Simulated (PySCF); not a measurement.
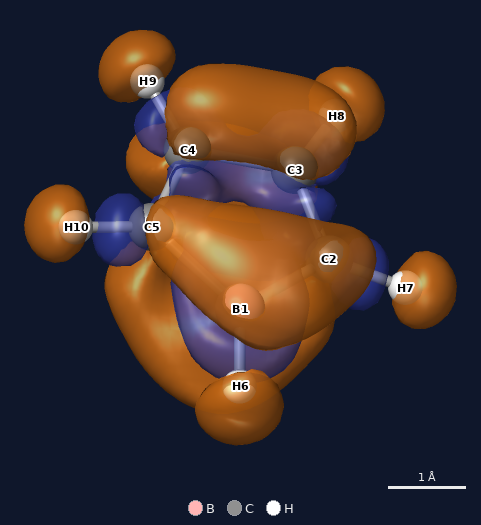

*C4H5B, SMILES `B1C=CC=C1`. Fukui function f⁺ = ρ(N+1) − ρ(N) at fixed geometry, surfaces at ±0.015 e/Å³ (orange positive, blue negative).*

Computed with PySCF, CAM-B3LYP/6-31+G*, geometry: GFN2-xTB. No frequency check shows the geometry to be a minimum.

Question: On which atoms does the density change most on addition of an electron?

Answer: f⁺ (Hirshfeld-condensed) is largest on B1 (0.28); the vertical electron affinity is 0.99 eV (the stability of the anion's solution wasn't checked). Condensed values hint at sites of nucleophilic attack but needn't mark the atom that reacts. Orbital relaxation makes it negative in places (0.18 e in all).

Cost: the PySCF run behind this (10 atoms in its input) took 2.8 min (wall time) on one thread of Arm Neoverse V2. The host was shared with other jobs.
